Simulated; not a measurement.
# Plane spacings at the Os(0001) surface

A slab of four planes of Os, cut to show its Os(0001) face. The atoms were relaxed with PBE. Deeper planes are drawn paler.

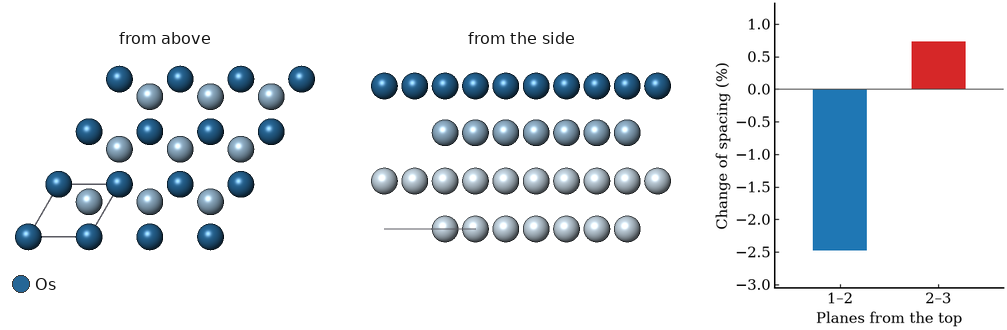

Before relaxing, all planes stood 2.163 Å apart, as in the crystal. The two lowest planes were held in place. The outermost spacing shrinks to 2.110 Å, by 2.5 %, and the one below it grows by 0.7 %. A surface atom has nine nearest neighbours, an atom inside the crystal twelve. On many metal surfaces this lack draws the outermost plane inward. The slab is thin and keeps the crystal's measured lattice constant in the plane, not the one that PBE would give, so the percentages describe this slab better than a thick crystal.

The run (relaxation of atoms, PBE, Os, 4 atoms, k-mesh 13×13×1, cutoff 420 eV) took 15 s on 4 threads of Arm Neoverse V1, shared host.
